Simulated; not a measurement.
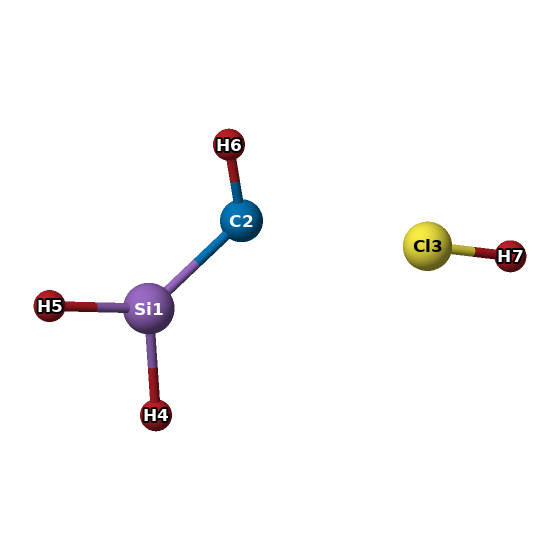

The species has charge −1 and is a spin singlet. The geometry was computed by an optimisation with PBE0-D4/def2-TZVPD. No frequency run is at hand to confirm it as a minimum.

Give these bond angles: C2–Si1–H4, C2–Si1–H5, H4–Si1–H5, Si1–C2–H6.

| angle | degrees |
| --- | --- |
| C2–Si1–H4 | 120.9 |
| C2–Si1–H5 | 134.2 |
| H4–Si1–H5 | 105.0 |
| Si1–C2–H6 | 115.1 |

The PBE0-D4/def2-TZVPD run behind this (7 atoms in its input) took 41 s of wall time on 2 threads of Arm Neoverse V1. The host was shared with other jobs. The program was a development build.
